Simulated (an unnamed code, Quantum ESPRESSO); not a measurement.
# Work function of Nb(100), 5 layers, one monolayer of O on bridge sites, part 2 of 6

How much energy does it take to lift an electron out of Nb(100), 5 layers, one monolayer of O on bridge sites, and how far do the settings matter?

Quantum ESPRESSO 7.5; plane-wave DFT, PBE, GBRV ultrasoft pseudopotentials; geometry and cross-check by the unnamed code with PAW datasets.

So far. Step 2 (Geometry from the unnamed code): The relaxation lowers the energy by 308 meV an atom. Held were the atoms numbered 1, 2 and 3; the forces quoted are those on the free ones.

### Step 3. Ground state

The two faces differ, so the slab has a dipole. tefield with eamp = 0 and dipfield cancel the false field of the periodic images; the ramp (emaxpos, eopreg) must lie in the vacuum. pw.x drops all symmetry for this, which costs k-points.

Level of this step: plane-wave DFT, PBE, GBRV ultrasoft pseudopotentials (Quantum ESPRESSO 7.5).

Input file scf.in:

```
&control
  prefix = 'scf'
  outdir = './out'
  pseudo_dir = './pseudo'
  calculation = 'scf'
  tprnfor = .true.
  tefield = .true.
  dipfield = .true.
/
&system
  ibrav = 0
  nat = 6
  ntyp = 2
  ecutwfc = 40
  ecutrho = 200
  occupations = 'smearing'
  smearing = 'mv'
  degauss = 0.02
  edir = 3
  emaxpos = 0.97
  eopreg = 0.04
  eamp = 0.0
/
&electrons
  conv_thr = 1e-07
  mixing_beta = 0.4
  electron_maxstep = 120
  mixing_mode = 'local-TF'
/
ATOMIC_SPECIES
  Nb  92.9064  nb_pbe_v1.uspp.F.UPF
  O   15.9990  o_pbe_v1.2.uspp.F.UPF
CELL_PARAMETERS angstrom
  3.30000000000000 0.00000000000000 0.00000000000000
  0.00000000000000 3.30000000000000 0.00000000000000
  0.00000000000000 0.00000000000000 25.60000000000000
ATOMIC_POSITIONS crystal
  Nb  0.000000000000 0.000000000000 0.324218750000
  Nb  0.500000000000 0.500000000000 0.388671875000
  Nb  0.000000000000 0.000000000000 0.453125000000
  Nb  0.500000000000 0.500000000000 0.515159951824
  Nb  0.000000000000 0.000000000000 0.589489719207
  O   0.500000000000 0.000000000000 0.628556578607
K_POINTS automatic
  8 8 1 0 0 0
```

Started as:

```sh
> OMP_NUM_THREADS=1 mpirun -n 4 pw.x -nk 4 -in scf.in > scf.out
```

The program printed:

```text
Program PWSCF v.7.5 starts
[citation notice left out]

     Parallel version (MPI & OpenMP), running on       4 processor cores
     Number of MPI processes:                 4
     Threads/MPI process:                     1

     MPI processes distributed on     1 nodes
[...]
Current dimensions of program PWSCF are:
     Max number of different atomic species (ntypx) = 10
     Max number of k-points (npk) =  40000
     Max angular momentum in pseudopotentials (lmaxx) =  4
     Presently no symmetry can be used with electric field

     K-points division:     npool     =       4
     Subspace diagonalization in iterative solution of the eigenvalue problem:
     a serial algorithm will be used

     G-vector sticks info
     --------------------
     sticks:   dense  smooth     PW     G-vecs:    dense   smooth      PW
     Sum         621     497    145                89773    64403   10941

     Using Slab Decomposition

     bravais-lattice index     =            0
     lattice parameter (alat)  =       6.2361  a.u.
     unit-cell volume          =    1881.3277 (a.u.)^3
     number of atoms/cell      =            6
     number of atomic types    =            2
     number of electrons       =        71.00
     number of Kohn-Sham states=           43
     kinetic-energy cutoff     =      40.0000  Ry
     charge density cutoff     =     200.0000  Ry
     scf convergence threshold =      1.0E-07
     mixing beta               =       0.4000
     number of iterations used =            8  local-TF  mixing
     Exchange-correlation= SLA  PW   PBE  PBE
                           (   1   4   3   4   0   0   0)

     celldm(1)=   6.236096  celldm(2)=   0.000000  celldm(3)=   0.000000
     celldm(4)=   0.000000  celldm(5)=   0.000000  celldm(6)=   0.000000

     crystal axes: (cart. coord. in units of alat)
               a(1) = (   1.000000   0.000000   0.000000 )
               a(2) = (   0.000000   1.000000   0.000000 )
               a(3) = (   0.000000   0.000000   7.757576 )

     reciprocal axes: (cart. coord. in units 2 pi/alat)
               b(1) = (  1.000000  0.000000  0.000000 )
               b(2) = (  0.000000  1.000000  0.000000 )
               b(3) = (  0.000000  0.000000  0.128906 )

     PseudoPot. # 1 for Nb read from file:
     ./pseudo/nb_pbe_v1.uspp.F.UPF
     Pseudo is Ultrasoft + core correction, Zval = 13.0
     Generated by new atomic code, or converted to UPF format
     Using radial grid of  887 points,  6 beta functions with:
                l(1) =   0
                l(2) =   0
                l(3) =   1
                l(4) =   1
                l(5) =   2
                l(6) =   2
     Q(r) pseudized with  6 coefficients,  rinner =    1.000   1.000   1.000
                                                       1.000   1.000

     PseudoPot. # 2 for O  read from file:
     ./pseudo/o_pbe_v1.2.uspp.F.UPF
     Pseudo is Ultrasoft + core correction, Zval =  6.0
     Generated by new atomic code, or converted to UPF format
     Using radial grid of  737 points,  5 beta functions with:
                l(1) =   0
                l(2) =   0
                l(3) =   1
                l(4) =   1
                l(5) =   2
     Q(r) pseudized with  8 coefficients,  rinner =    0.900   0.900   0.900
                                                       0.900   0.900

     atomic species   valence    mass     pseudopotential
     Nb               13.00    92.90640     Nb( 1.00)
     O                 6.00    15.99900     O ( 1.00)

     No symmetry found

   Cartesian axes

     site n.     atom                  positions (alat units)
         1        Nb     tau(   1) = (   0.0000000   0.0000000   2.5151515  )
         2        Nb     tau(   2) = (   0.5000000   0.5000000   3.0151515  )
         3        Nb     tau(   3) = (   0.0000000   0.0000000   3.5151515  )
         4        Nb     tau(   4) = (   0.5000000   0.5000000   3.9963924  )
         5        Nb     tau(   5) = (   0.0000000   0.0000000   4.5730112  )
         6        O      tau(   6) = (   0.5000000   0.0000000   4.8760753  )

     number of k points=    34  Marzari-Vanderbilt smearing, width (Ry)=  0.0200
                       cart. coord. in units 2pi/alat
        k(    1) = (   0.0000000   0.0000000   0.0000000), wk =   0.0312500
        k(    2) = (   0.0000000   0.1250000   0.0000000), wk =   0.0625000
        k(    3) = (   0.0000000   0.2500000   0.0000000), wk =   0.0625000
        k(    4) = (   0.0000000   0.3750000   0.0000000), wk =   0.0625000
        k(    5) = (   0.0000000  -0.5000000   0.0000000), wk =   0.0312500
        k(    6) = (   0.1250000   0.0000000   0.0000000), wk =   0.0625000
        k(    7) = (   0.1250000   0.1250000   0.0000000), wk =   0.0625000
        k(    8) = (   0.1250000   0.2500000   0.0000000), wk =   0.0625000
        k(    9) = (   0.1250000   0.3750000   0.0000000), wk =   0.0625000
        k(   10) = (   0.1250000  -0.5000000   0.0000000), wk =   0.0625000
[...]
k(   34) = (  -0.5000000  -0.5000000   0.0000000), wk =   0.0312500

     Dense  grid:    89773 G-vectors     FFT dimensions: (  30,  30, 225)

     Smooth grid:    64403 G-vectors     FFT dimensions: (  25,  25, 200)

     Check: negative core charge=   -0.000001

     Initial potential from superposition of free atoms

     starting charge      70.9863, renormalised to      71.0000

     negative rho (up, down):  5.118E-03 0.000E+00

     Adding external electric field

     Computed dipole along edir(3) :
        Dipole               -0.0097 Ry au,         -0.0247 Debye
        Dipole field         -0.0001 Ry au,

        Potential amp.        0.0060 Ry
        Total length         46.4419 bohr

     Starting wfcs are   69 randomized atomic wfcs

     Self-consistent Calculation

     iteration #  1     ecut=    40.00 Ry     beta= 0.40
     Davidson diagonalization with overlap
     ethr =  1.00E-02,  avg # of iterations =  2.0

     negative rho (up, down):  2.920E-03 0.000E+00

     Adding external electric field

     Computed dipole along edir(3) :
        Dipole               -0.0238 Ry au,         -0.0605 Debye
        Dipole field         -0.0002 Ry au,

        Potential amp.        0.0148 Ry
        Total length         46.4419 bohr

[...]
iteration # 18     ecut=    40.00 Ry     beta= 0.40
[...]
negative rho (up, down):  5.175E-03 0.000E+00

[...]
Dipole               -0.1426 Ry au,         -0.3625 Debye
[...]
total energy              =    -621.86641061 Ry
     estimated scf accuracy    <       0.00021785 Ry

     iteration # 19     ecut=    40.00 Ry     beta= 0.40
[...]
negative rho (up, down):  5.609E-03 0.000E+00

[...]
Dipole               -0.1386 Ry au,         -0.3522 Debye
[...]
total energy              =    -621.86641383 Ry
     estimated scf accuracy    <       0.00005566 Ry

     iteration # 20     ecut=    40.00 Ry     beta= 0.40
[...]
negative rho (up, down):  5.793E-03 0.000E+00

[...]
Dipole               -0.1377 Ry au,         -0.3499 Debye
[...]
total energy              =    -621.86641215 Ry
     estimated scf accuracy    <       0.00001954 Ry

     iteration # 21     ecut=    40.00 Ry     beta= 0.40
[...]
negative rho (up, down):  5.792E-03 0.000E+00

[...]
Dipole               -0.1407 Ry au,         -0.3575 Debye
[...]
total energy              =    -621.86641189 Ry
     estimated scf accuracy    <       0.00000595 Ry

     iteration # 22     ecut=    40.00 Ry     beta= 0.40
[...]
negative rho (up, down):  5.720E-03 0.000E+00

[...]
Dipole               -0.1412 Ry au,         -0.3590 Debye
[...]
total energy              =    -621.86641201 Ry
     estimated scf accuracy    <       0.00000222 Ry

     iteration # 23     ecut=    40.00 Ry     beta= 0.40
[...]
negative rho (up, down):  5.716E-03 0.000E+00

[...]
Dipole               -0.1417 Ry au,         -0.3602 Debye
[...]
total energy              =    -621.86641212 Ry
     estimated scf accuracy    <       0.00000072 Ry

     iteration # 24     ecut=    40.00 Ry     beta= 0.40
[...]
negative rho (up, down):  5.721E-03 0.000E+00

[...]
Dipole               -0.1418 Ry au,         -0.3605 Debye
[...]
total energy              =    -621.86641211 Ry
     estimated scf accuracy    <       0.00000015 Ry

     iteration # 25     ecut=    40.00 Ry     beta= 0.40
[...]
negative rho (up, down):  5.710E-03 0.000E+00

[...]
Dipole               -0.1425 Ry au,         -0.3622 Debye
[...]
End of self-consistent calculation

          k = 0.0000 0.0000 0.0000 (  8041 PWs)   bands (ev):

   -52.2046 -51.7023 -51.1271 -50.9940 -50.7883 -28.3842 -28.3209 -28.0954
   -27.8557 -27.6930 -27.6849 -27.3705 -27.2677 -27.2544 -27.1643 -26.9268
   -26.9268 -26.6836 -26.5726 -26.5609 -15.7029  -2.6458  -2.5510  -2.0834
    -0.7826  -0.4328  -0.1976   0.0082   0.4836   0.6683   1.2814   3.1976
     3.4144   3.5271   3.5556   3.6167   3.7956   3.8334   4.4268   4.5243
     4.8699   5.1249   5.2571

          k = 0.0000 0.1250 0.0000 (  8031 PWs)   bands (ev):

   -52.2016 -51.6974 -51.1140 -50.9924 -50.7974 -28.3797 -28.3195 -28.1352
   -27.8672 -27.7367 -27.6787 -27.3708 -27.3558 -27.2438 -27.0898 -26.9725
   -26.9298 -26.6460 -26.5989 -26.5855 -15.6858  -2.5899  -2.5404  -1.8130
    -0.7846  -0.5435   0.0198   0.2001   0.5362   1.0339   1.5596   2.8522
     3.1674   3.2486   3.2967   3.4577   3.9404   3.9584   4.1560   4.7150
     4.8381   5.0801   5.6141

          k = 0.0000 0.2500 0.0000 (  8055 PWs)   bands (ev):

   -52.1943 -51.6856 -51.0786 -50.9886 -50.8234 -28.3689 -28.3176 -28.2286
   -27.9038 -27.8463 -27.6439 -27.4695 -27.4114 -27.1742 -27.0673 -26.9968
   -26.9377 -26.6738 -26.6301 -26.5932 -15.6441  -2.5149  -2.4850  -1.2776
    -1.0477  -0.2128   0.2670   0.4485   0.8523   1.8818   2.5180   2.5274
     2.6506   2.6794   3.0819   3.4516   3.5043   3.8411   4.5531   4.6427
     4.6446   5.3200   5.5421

          k = 0.0000 0.3750 0.0000 (  8080 PWs)   bands (ev):

   -52.1870 -51.6738 -51.0330 -50.9837 -50.8606 -28.3581 -28.3218 -28.3149
   -27.9523 -27.9424 -27.6085 -27.5517 -27.4696 -27.1027 -27.0677 -26.9757
   -26.9464 -26.7853 -26.6284 -26.5842 -15.6020  -2.4894  -2.3959  -1.6630
    -0.2530  -0.1254   0.2512   0.7604   1.5061   2.0752   2.1944   2.3929
     2.8467   3.0847   3.1659   3.4705   3.5172   4.1105   4.1934   4.6954
     5.1109   5.2929   5.6256

          k = 0.0000-0.5000 0.0000 (  8084 PWs)   bands (ev):

   -52.1840 -51.6688 -51.0085 -50.9788 -50.8846 -28.3558 -28.3536 -28.3184
   -27.9860 -27.9682 -27.5937 -27.5843 -27.4943 -27.1223 -26.9721 -26.9618
   -26.9487 -26.8844 -26.6211 -26.5868 -15.5844  -2.4789  -2.3615  -1.8147
    -0.1688  -0.0934   0.4717   0.9786   1.8031   1.9107   2.0253   2.2564
     3.0088   3.0461   3.3502   3.4085   3.5556   3.9031   4.3648   4.8484
     5.4929   5.7600   5.8084

          k = 0.1250 0.0000 0.0000 (  8031 PWs)   bands (ev):

   -52.2001 -51.6974 -51.1140 -50.9924 -50.7973 -28.4825 -28.2968 -28.0892
   -27.8670 -27.7445 -27.6704 -27.3732 -27.3650 -27.2311 -27.0932 -26.9715
   -26.9302 -26.6458 -26.5975 -26.5870 -15.6039  -2.8495  -2.1427  -1.7688
    -0.5607  -0.5319  -0.0152   0.2553   0.5389   0.6905   1.4197   2.9223
     3.0612   3.3166   3.3230   3.7615   3.8247   3.9672   4.0783   4.8174
     4.8596   5.2688   5.3250

[...]
the Fermi energy is     3.3672 ev

!    total energy              =    -621.86641211 Ry
     estimated scf accuracy    <       0.00000002 Ry
     smearing contrib. (-TS)   =      -0.00154083 Ry
     internal energy E=F+TS    =    -621.86487128 Ry

     The total energy is F=E-TS. E is the sum of the following terms:
     one-electron contribution =   -5567.59265909 Ry
     hartree contribution      =    2785.76251532 Ry
     xc contribution           =     -99.09501694 Ry
     ewald contribution        =    2259.06015380 Ry
     electric field correction =       0.00013563 Ry

     convergence has been achieved in  25 iterations

     negative rho (up, down):  5.710E-03 0.000E+00

     Forces acting on atoms (cartesian axes, Ry/au):

     atom    1 type  1   force =     0.00000001   -0.00000005    0.03080170
     atom    2 type  1   force =     0.00000004    0.00000008   -0.02613665
     atom    3 type  1   force =    -0.00000024   -0.00000009   -0.00446552
     atom    4 type  1   force =    -0.00000004    0.00000013   -0.00002045
     atom    5 type  1   force =     0.00000006   -0.00000002   -0.00126365
     atom    6 type  2   force =     0.00000016   -0.00000005    0.00108457

     Total force =     0.040677     Total SCF correction =     0.000715

[...]
=------------------------------------------------------------------------------=
   JOB DONE.
=------------------------------------------------------------------------------=
[key lines of the parts left out:]
Dipole field         -0.0010 Ry au,
```

Read from the output:

* free energy: -8460.9236 eV
* Fermi energy: 3.367 eV
* dipole along the normal: -0.07541 e·Å

The run needed 25 iterations to bring the estimated error under 1e-07 Ry; the largest force on any atom, held or free, is 0.79 eV/Å.

### Step 4. Potential by pp.x

The vacuum level is read from the electrostatic potential (plot_num = 11), averaged over planes.

Input file pot.in:

```
&inputpp
  prefix = 'scf'
  outdir = './out'
  filplot = 'pot.dat'
  plot_num = 11
/
```

Started as:

```sh
> OMP_NUM_THREADS=1 mpirun -n 4 pp.x -in pot.in > pot.out
```

The program printed:

```text
[banner, memory and clock lines left out]
Program POST-PROC v.7.5 starts

          URL

     ./out/scf.save/

     IMPORTANT: XC functional enforced from input :
     Exchange-correlation= PBE
                           (   1   4   3   4   0   0   0)
     Any further DFT definition will be discarded
     Please, verify this is what you really want

     Check: negative core charge=   -0.000001

     negative rho (up, down):  5.710E-03 0.000E+00

     Adding external electric field

     Computed dipole along edir(3) :
        Dipole               -0.1425 Ry au,         -0.3622 Debye
        Dipole field         -0.0010 Ry au,

        Potential amp.        0.0884 Ry
        Total length         46.4419 bohr

     Calling punch_plot, plot_num =  11

     Adding external electric field

     Computed dipole along edir(3) :
        Dipole               -0.1425 Ry au,         -0.3622 Debye
        Dipole field         -0.0010 Ry au,

        Potential amp.        0.0884 Ry
        Total length         46.4419 bohr

     Writing data to file  pot.dat
     Message from routine chdens:
     namelist plot not found or invalid, exiting
```

Read from the output:

| Item | Value |
| --- | --- |
| work function of the upper face | 4.993 eV |
| slope of the potential above | 1.78e-5 eV/Å |
| upper vacuum line continued to the top atoms, over the Fermi level | 4.993 eV |
| work function of the lower face | 3.739 eV |
| slope of the potential below | -0.001305 eV/Å |
| lower vacuum line continued to the bottom atoms, over the Fermi level | 3.732 eV |

The potential energy, planar mean oscillates, so the rows of the table below give means over windows of 1.71 Å about each position, cut where the curve ends. Its maxima inside the range that stand out by 2 % of the span (Å: eV): 9.1: -6.61, 10.8: -6.69, 12.4: -7.65, 14.1: -3.79, 20.3: 4.99. Its minima: 8.3: -21.7, 9.9: -21.2, 11.6: -21.5, 13.2: -21.3, 15.1: -22.2.

Electrostatic potential energy of an electron, with the sawtooth; zero at the Fermi level. Potential energy, planar mean against z; means over each step:

```tsv
z (Å)	potential energy, planar mean (eV)
0.85	3.76
2.56	3.74
4.28	3.72
5.98	3.23
7.70	-9.19
9.41	-14.0
11.12	-14.0
12.82	-14.3
14.54	-12.2
16.25	-4.34
17.96	4.90
19.66	4.99
21.38	4.99
23.09	4.99
24.79	4.82
```

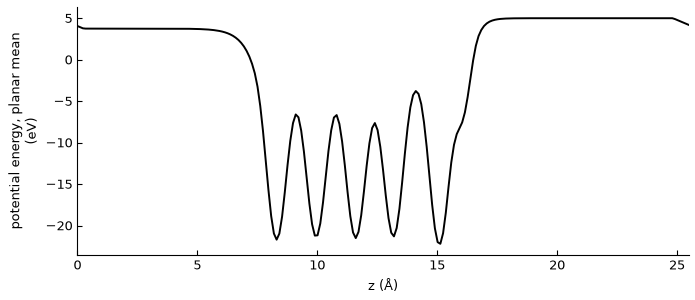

Potential energy, planar mean against z.

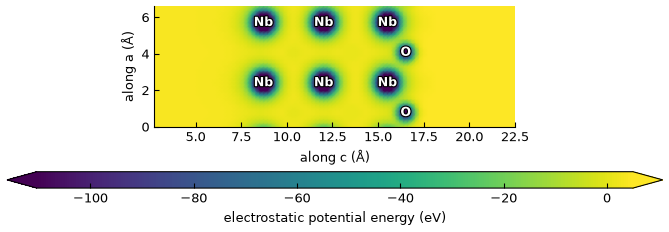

Electrostatic potential energy in the ca plane at fractional y = 0.000, with atoms of Nb and O within 0.2 Å of it. With pseudopotentials it is smooth inside the atoms' cores, unlike the true potential. The map starts off the cell's origin, so that atoms lie inside it. The far vacuum is left out of the map.

The vacuum is flat to 1.3 meV/Å, so its level is well defined. Inside the slab the curve depends on the local part of the pseudopotentials; only the vacuum level has a meaning of its own.

### Step 5. Macroscopic average

average.x takes the planar mean and smooths it over a window of one repeat.

Input file avg.in:

```
1
pot.dat
1.0
621
3
3.1180481056
```

Started as:

```sh
> OMP_NUM_THREADS=1 average.x < avg.in > avg.out
```

The program printed:

```text
[banner, memory and clock lines left out]
Program AVERAGE v.7.5 starts

          URL

     Reading header from file  pot.dat
     Reading data from file  pot.dat
     Output written to file avg.dat

[...]
```

This step gave:

```
average.x's running mean inside the slab, on the run's own zero                  : -10.59 eV
mean potential by an exact Fourier window inside the slab, on the run's own zero : -10.59 eV
```

The potential energy (planar mean) oscillates, so the rows of the table below give means over windows of 1.67 Å about each position, cut where the curve ends. Its maxima inside the range that stand out by 2 % of the span (Å: eV): 9.2: -6.59, 10.8: -6.64, 12.4: -7.66, 14.1: -3.79, 24.8: 5.00. Its minima: 8.3: -21.7, 9.9: -21.4, 11.6: -21.5, 13.2: -21.3, 15.1: -22.2.

Electrostatic potential energy of an electron, with the sawtooth; zero at the Fermi level; window 1.6500 Å. Potential energy against z; means over each step:

```tsv
z (Å)	planar mean (eV)	running mean (eV)
0.83	3.76	3.83
2.50	3.74	3.74
4.17	3.73	3.72
5.84	3.37	3.18
7.51	-6.78	-6.42
9.18	-14.1	-13.9
10.86	-14.0	-14.0
12.52	-14.8	-14.3
14.20	-10.9	-12.1
15.86	-9.82	-8.80
17.54	4.59	3.92
19.20	4.99	4.99
20.88	4.99	4.99
22.55	4.99	4.99
24.21	4.97	4.91
```

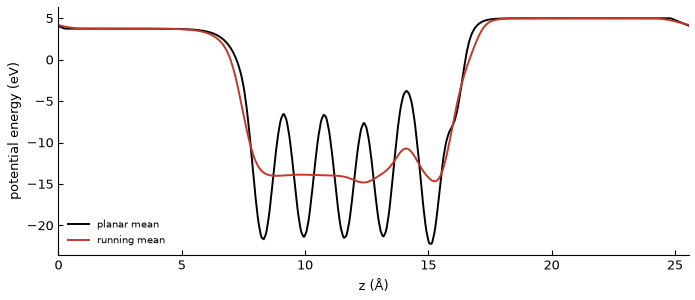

Potential energy, plotted against z.

Where the running mean is not flat inside, average.x's window, rounded to the grid, doesn't match the spacings there.

(Part 2 of 6 ends here.)

[Logs are printed without paths, hosts, clocks, repeated set-up lines and the standing remarks that a program may print on its own settings, such as how far it seeks lower states.]

[Hosts, paths, dates, database ids (printed as entryN), source tags and the programs' standing remarks are cut or masked in the printed files.]

[Maps of the electrostatic potential energy from the unnamed code leave out the sawtooth potential of an applied field or a dipole correction, so their vacuum need not be flat; planar profiles and work functions include it.]
